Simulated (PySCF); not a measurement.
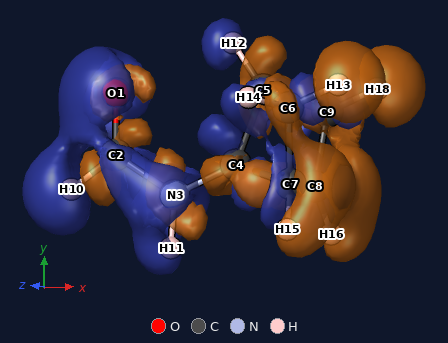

*C₇H₉NO, charge +1, doublet, SMILES `[O+]=CN[C@@]12[CH]3C[CH]1[CH]2C3`. Change of the electron density in a uniform field of 0.26 V/Å, surfaces at ±0.002 e/Å³ (orange: gain, blue: loss).*

PySCF calculation, LDA (SVWN)/def2-SVP, gas phase; geometry: GFN2-xTB. No frequency check shows the geometry to be a minimum. A basis without diffuse functions makes polarisabilities too small. The stability of the open-shell solution wasn't checked. GFN2-xTB doesn't know the spin state, so this open-shell geometry is rough.

The field was applied in both directions; the picture shows the one opposite to the script's first.

Q: Along which Cartesian direction does the field point?

A: Along −x: electrons gather on the +x side, against the field.

Q: What dipole is induced, and what polarisability does it imply?

A: The induced dipole is 1.32 D (along the field); α along this axis, from the fields in both directions, is 104 bohr³ (15.4 Å³).

Run time: the PySCF run behind this (18 atoms in its input) needed 3.6 min of wall time on one thread of Intel Xeon at 2.5 GHz (Skylake/Cascade Lake). The host was shared with other jobs.
